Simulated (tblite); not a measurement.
**C5H10OSSi: geometry relaxation (part 1 of 2)**

The run: geometry relaxation of C5H10OSSi. Method and program: GFN2-xTB geometry optimisation, gas phase (tblite 0.8.0).

It belongs to a series of runs on one base structure; here: H on Si replaced by CH3.

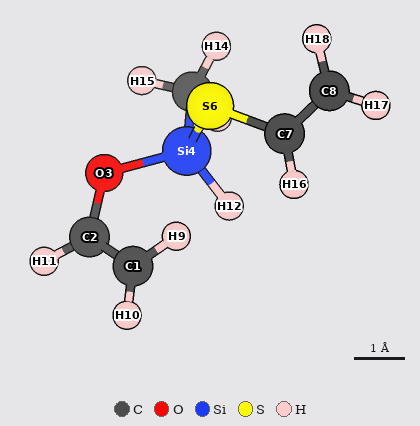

**Figure 1.** The structure as given in the input (ball-and-stick view, seen at a tilt; atoms are numbered from 1 in the order of the input).

The input:
```
{"job": {"kind": "relax", "xc": "GFN2-xTB", "basis": "xTB"}, "charge": 0, "multiplicity": 1}
C      1.527400     1.198000    -1.843800
C      2.513200     0.851300    -1.042900
O      2.153900     0.257600     0.173100
Si     0.633600    -0.589500     0.237300
C      0.915200    -2.016100     1.431900
S     -0.801000     0.808500     0.968000
C     -2.323300     0.836100     0.057700
C     -3.489300     0.750700     0.692300
H      0.523700     0.980600    -1.453700
H      1.678300     1.664200    -2.801600
H      3.562600     1.009300    -1.309100
H      0.266900    -1.189000    -1.037700
H      0.944300    -2.944600     0.836900
H      0.164100    -2.049000     2.216900
H      1.914700    -1.896400     1.894800
H     -2.315200     0.919700    -0.996400
H     -4.449900     0.759800     0.176600
H     -3.428000     0.655100     1.787900
```

The first line tells a small driver script what to run in tblite; the rest is the geometry in Å.

Launch command:
```bash
OMP_NUM_THREADS=1 python <driver script> task.json out
```

The program's output:
```
step      E/eV     max force
  0    -675.15738    1.778
  1    -675.32624    1.098
  2    -675.44837    1.064
  3    -675.50446    0.860
  4    -675.58549    0.656
  5    -675.64290    0.527
  6    -675.67821    0.470
  7    -675.70495    0.461
  8    -675.73155    0.476
  9    -675.76172    0.535
 10    -675.79586    0.485
 11    -675.82430    0.326
 12    -675.85248    0.457
 13    -675.88236    0.507
 14    -675.90703    0.379
 15    -675.92371    0.283
 16    -675.93669    0.293
 17    -675.94714    0.302
 18    -675.95835    0.289
 19    -675.96934    0.260
 20    -675.97849    0.247
 21    -675.98614    0.212
 22    -675.99269    0.216
 23    -675.99828    0.155
 24    -676.00277    0.165
 25    -676.00603    0.128
 26    -676.00852    0.127
 27    -676.01056    0.106
 28    -676.01220    0.083
 29    -676.01335    0.079
 30    -676.01412    0.091
 31    -676.01476    0.085
 32    -676.01540    0.063
 33    -676.01610    0.065
 34    -676.01686    0.076
 35    -676.01761    0.068
 36    -676.01827    0.056
 37    -676.01888    0.060
 38    -676.01951    0.079
 39    -676.02008    0.056
 40    -676.02054    0.055
 41    -676.02096    0.051
 42    -676.02151    0.096
 43    -676.02231    0.120
 44    -676.02331    0.105
 45    -676.02425    0.101
 46    -676.02507    0.091
 47    -676.02595    0.071
 48    -676.02704    0.088
 49    -676.02821    0.088
 50    -676.02931    0.080
 51    -676.03038    0.080
 52    -676.03165    0.081
 53    -676.03334    0.099
 54    -676.03535    0.138
 55    -676.03707    0.114
 56    -676.03804    0.136
 57    -676.03990    0.100
 58    -676.04201    0.116
 59    -676.04480    0.130
 60    -676.04680    0.125
 61    -676.04857    0.129
 62    -676.04990    0.081
 63    -676.05125    0.084
 64    -676.05259    0.074
 65    -676.05408    0.064
 66    -676.05505    0.068
 67    -676.05685    0.099
 68    -676.05895    0.128
 69    -676.06130    0.132
 70    -676.06255    0.151
 71    -676.06475    0.095
 72    -676.06657    0.111
 73    -676.06848    0.137
 74    -676.07000    0.095
 75    -676.07113    0.114
 76    -676.07234    0.088
 77    -676.07362    0.111
 78    -676.07479    0.085
 79    -676.07595    0.135
 80    -676.07716    0.127
 81    -676.07894    0.129
 82    -676.08278    0.087
 83    -676.08446    0.094
 84    -676.08724    0.113
 85    -676.08959    0.134
 86    -676.09234    0.111
 87    -676.09319    0.269
 88    -676.09539    0.079
 89    -676.09635    0.059
 90    -676.09749    0.070
 91    -676.09806    0.063
 92    -676.09886    0.048
 93    -676.09942    0.055
 94    -676.10012    0.062
 95    -676.10095    0.060
 96    -676.10187    0.048
 97    -676.10252    0.083
 98    -676.10312    0.074
 99    -676.10385    0.075
100    -676.10507    0.085
101    -676.10604    0.079
102    -676.10703    0.070
103    -676.10774    0.052
104    -676.10836    0.054
105    -676.10883    0.097
106    -676.10949    0.074
107    -676.11003    0.061
108    -676.11073    0.070
109    -676.11102    0.053
110    -676.11189    0.059
111    -676.11275    0.112
112    -676.11396    0.132
113    -676.11501    0.130
114    -676.11498    0.216
115    -676.11684    0.100
116    -676.11750    0.059
117    -676.11839    0.057
118    -676.11987    0.083
119    -676.12071    0.105
120    -676.12171    0.137
121    -676.12303    0.116
122    -676.12376    0.145
123    -676.12485    0.108
124    -676.12552    0.062
125    -676.12612    0.078
126    -676.12679    0.101
127    -676.12783    0.112
128    -676.12898    0.096
129    -676.12990    0.057
130    -676.13042    0.042
131    -676.13081    0.058
132    -676.13121    0.037
133    -676.13160    0.040
134    -676.13181    0.027
135    -676.13197    0.031
136    -676.13219    0.032
137    -676.13252    0.039
138    -676.13305    0.050
139    -676.13361    0.055
140    -676.13370    0.121
141    -676.13418    0.039
142    -676.13443    0.030
143    -676.13461    0.029
144    -676.13501    0.040
145    -676.13526    0.033
146    -676.13566    0.033
147    -676.13607    0.038
148    -676.13643    0.041
149    -676.13677    0.049
150    -676.13708    0.045
151    -676.13752    0.044
152    -676.13792    0.033
153    -676.13826    0.039
154    -676.13857    0.043
155    -676.13895    0.061
156    -676.13945    0.077
157    -676.14013    0.081
158    -676.14065    0.095
159    -676.14140    0.079
160    -676.14186    0.052
161    -676.14227    0.026
162    -676.14241    0.045
163    -676.14268    0.056
164    -676.14296    0.054
165    -676.14328    0.043
166    -676.14360    0.046
167    -676.14387    0.042
168    -676.14406    0.031
169    -676.14417    0.030
170    -676.14423    0.016
171    -676.14426    0.012
172    -676.14428    0.010
```

Trajectory as extended XYZ (Å, eV, eV/Å), 12 of the 173 frames kept, from step=0 to step=172:
```
18
Properties=species:S:1:pos:R:3:forces:R:3 step=0 energy=-675.15738
C     1.5274    1.1980   -1.8438   -0.3900   0.1560  -0.2130
C     2.5132    0.8513   -1.0429   -0.7270  -0.3290   0.9020
O     2.1539    0.2576    0.1731   -0.6350  -0.7530  -1.2920
Si    0.6336   -0.5895    0.2373    1.7340   0.3940   0.0120
C     0.9152   -2.0161    1.4319    0.8580  -0.0710   0.0340
S    -0.8010    0.8085    0.9680   -0.3170   0.6270   0.4100
C    -2.3233    0.8361    0.0577   -0.7870  -0.5270   0.5930
C    -3.4893    0.7507    0.6923    0.5430  -0.1000   0.6020
H     0.5237    0.9806   -1.4537    0.5510   0.6480  -0.8960
H     1.6783    1.6642   -2.8016   -0.1170  -0.0350   0.1050
H     3.5626    1.0093   -1.3091   -0.3790  -0.2760   0.7230
H     0.2669   -1.1890   -1.0377   -0.0820   0.0870  -0.1080
H     0.9443   -2.9446    0.8369   -0.1860   0.3500   0.6200
H     0.1641   -2.0490    2.2169    0.1510  -0.2370  -0.1860
H     1.9147   -1.8964    1.8948   -0.6570  -0.1720  -0.1150
H    -2.3152    0.9197   -0.9964    0.4590   0.0720  -0.8020
H    -4.4499    0.7598    0.1766    0.4830   0.1000   0.3500
H    -3.4280    0.6551    1.7879   -0.5040   0.0660  -0.7370
18
Properties=species:S:1:pos:R:3:forces:R:3 step=16 energy=-675.93669
C     1.5448    1.3601   -2.0015    0.0070   0.0730   0.1090
C     2.3366    0.8241   -1.0926    0.2780  -0.0620  -0.0670
O     2.0049    0.0282   -0.0536   -0.1130   0.0010  -0.1690
Si    0.5618   -0.6661    0.2553    0.0710  -0.1620   0.0580
C     0.9453   -2.0381    1.5182   -0.0570  -0.0160   0.0000
S    -0.7311    0.8658    1.0826   -0.0620  -0.0570   0.0900
C    -2.2267    0.7325    0.1462   -0.0220  -0.0550   0.0330
C    -3.4170    0.7159    0.7199    0.0610  -0.0570  -0.1230
H     0.4767    1.2594   -1.9615   -0.0400  -0.0070  -0.0550
H     1.9674    1.9591   -2.7879   -0.0860  -0.0180   0.0350
H     3.4074    0.9564   -1.1509    0.1460   0.0400   0.0690
H    -0.0144   -1.1123   -1.0184   -0.0910  -0.0500   0.2060
H     0.9754   -3.0066    1.0294   -0.0460   0.0040  -0.0670
H     0.1962   -2.0989    2.3027   -0.0830   0.0730  -0.1000
H     1.9027   -1.9156    2.0155    0.0450   0.2050  -0.1150
H    -2.0992    0.7328   -0.9276    0.0180   0.0310   0.0600
H    -4.3139    0.7414    0.1232   -0.0170  -0.0770   0.0580
H    -3.5254    0.6683    1.7892   -0.0100   0.1360  -0.0210
18
Properties=species:S:1:pos:R:3:forces:R:3 step=31 energy=-676.01476
C     1.5983    1.4216   -2.0248    0.0110   0.0010   0.0250
C     2.3633    0.8103   -1.1404    0.0040  -0.0210   0.0300
O     1.9560   -0.0705   -0.2026   -0.0020  -0.0300   0.0100
Si    0.5166   -0.6912    0.2317    0.0090   0.0220   0.0120
C     0.9396   -2.0178    1.5099   -0.0090   0.0090  -0.0150
S    -0.7351    0.8126    1.1832    0.0190  -0.0240  -0.0790
C    -2.1952    0.6945    0.1937   -0.0070  -0.0090   0.0190
C    -3.4079    0.7089    0.7152    0.0040  -0.0100  -0.0070
H     0.5333    1.2750   -2.0482   -0.0010  -0.0170  -0.0150
H     2.0232    2.0931   -2.7457   -0.0080   0.0290   0.0090
H     3.4353    0.9640   -1.0948   -0.0150  -0.0090  -0.0130
H    -0.2449   -1.1848   -0.9150    0.0110   0.0220   0.0250
H     0.9969   -2.9973    1.0475    0.0200  -0.0040   0.0010
H     0.1757   -2.0604    2.2794    0.0090  -0.0210  -0.0010
H     1.8916   -1.8229    1.9939   -0.0040   0.0310  -0.0190
H    -2.0136    0.6430   -0.8704   -0.0450  -0.0160   0.0390
H    -4.2879    0.6674    0.0954    0.0160   0.0210   0.0070
H    -3.5540    0.7607    1.7804   -0.0130   0.0260  -0.0270
18
Properties=species:S:1:pos:R:3:forces:R:3 step=47 energy=-676.02595
C     1.6079    1.4246   -1.9923   -0.0160   0.0050  -0.0030
C     2.3720    0.7801   -1.1318    0.0000   0.0460   0.0420
O     1.9623   -0.1487   -0.2430    0.0000   0.0310   0.0000
Si    0.5039   -0.7127    0.2086    0.0220   0.0600   0.0040
C     0.9612   -2.0151    1.4959   -0.0030  -0.0170   0.0210
S    -0.7268    0.8400    1.1161    0.0050  -0.0440  -0.0310
C    -2.2233    0.6743    0.1888   -0.0060  -0.0530   0.0110
C    -3.4276    0.7502    0.7257    0.0230   0.0010   0.0050
H     0.5496    1.2444   -2.0484   -0.0220   0.0180  -0.0060
H     2.0240    2.1555   -2.6582    0.0040  -0.0010  -0.0240
H     3.4384    0.9596   -1.0631   -0.0030  -0.0420   0.0210
H    -0.2746   -1.1864   -0.9293   -0.0290  -0.0560  -0.0320
H     1.0930   -2.9917    1.0452    0.0180  -0.0190  -0.0610
H     0.1963   -2.1111    2.2571   -0.0500   0.0220   0.0270
H     1.8926   -1.7507    1.9861    0.0190   0.0100   0.0320
H    -2.0741    0.5286   -0.8706   -0.0220  -0.0070  -0.0060
H    -4.3147    0.6751    0.1185    0.0300   0.0180   0.0070
H    -3.5690    0.8902    1.7831    0.0280   0.0300  -0.0080
18
Properties=species:S:1:pos:R:3:forces:R:3 step=63 energy=-676.05125
C     1.6237    1.4925   -1.9435   -0.0170   0.0480  -0.0070
C     2.3580    0.7971   -1.0971    0.0050   0.0060  -0.0200
O     1.9311   -0.1986   -0.2957    0.0370  -0.0210  -0.0240
Si    0.4869   -0.7982    0.1357    0.0160   0.0300   0.0510
C     0.9908   -2.0306    1.4741   -0.0060  -0.0200  -0.0010
S    -0.7242    0.8163    0.9354    0.0360  -0.0390  -0.0030
C    -2.2834    0.5401    0.1623   -0.0460  -0.0360   0.0240
C    -3.4198    0.8802    0.7438   -0.0240   0.0000   0.0050
H     0.5664    1.3276   -2.0487   -0.0050  -0.0450  -0.0030
H     2.0620    2.2656   -2.5456    0.0090   0.0040   0.0130
H     3.4188    0.9690   -0.9664    0.0400   0.0170  -0.0450
H    -0.2859   -1.3715   -0.9615    0.0130   0.0250  -0.0550
H     1.3274   -2.9649    1.0345    0.0000   0.0350   0.0220
H     0.1679   -2.2567    2.1435    0.0110   0.0020   0.0070
H     1.8106   -1.6229    2.0611   -0.0570  -0.0560   0.0260
H    -2.2396    0.1055   -0.8268    0.0000   0.0370   0.0550
H    -4.3664    0.7627    0.2459   -0.0070  -0.0320  -0.0100
H    -3.4332    1.2933    1.7374   -0.0070   0.0450  -0.0350
18
Properties=species:S:1:pos:R:3:forces:R:3 step=78 energy=-676.07479
C     1.6301    1.5509   -1.9256    0.0090   0.0040   0.0200
C     2.3809    0.8196   -1.1242   -0.0270   0.0030   0.0470
O     1.9724   -0.2192   -0.3632    0.0180   0.0040   0.0210
Si    0.5384   -0.8317    0.0893   -0.0240  -0.0240  -0.0730
C     0.9762   -2.0500    1.4666    0.0220  -0.0110  -0.0280
S    -0.7153    0.7722    0.8414    0.0000   0.0800   0.0280
C    -2.3322    0.4237    0.2305    0.0080  -0.0580   0.0290
C    -3.4155    0.9789    0.7462   -0.0230   0.0000   0.0310
H     0.5771    1.3662   -2.0432    0.0020   0.0010   0.0120
H     2.0564    2.3714   -2.4726   -0.0210  -0.0480  -0.0150
H     3.4411    1.0039   -0.9973    0.0040  -0.0130  -0.0050
H    -0.1799   -1.4398   -1.0301   -0.0210   0.0450  -0.0010
H     1.4650   -2.9309    1.0620   -0.0080   0.0150   0.0080
H     0.0831   -2.3753    1.9890   -0.0180  -0.0200   0.0000
H     1.6459   -1.6091    2.2003   -0.0160   0.0310  -0.0270
H    -2.3764   -0.2532   -0.6100    0.0510   0.0150   0.0190
H    -4.3918    0.7880    0.3349    0.0080  -0.0260  -0.0070
H    -3.3643    1.6406    1.5943    0.0350   0.0010  -0.0600
```

Timing: the GFN2-xTB geometry optimisation behind this (18 atoms in its input) took 1.6 s (wall time) on one thread of Arm Neoverse V1, with a peak memory of 0.24 GiB. The host was shared with other jobs.
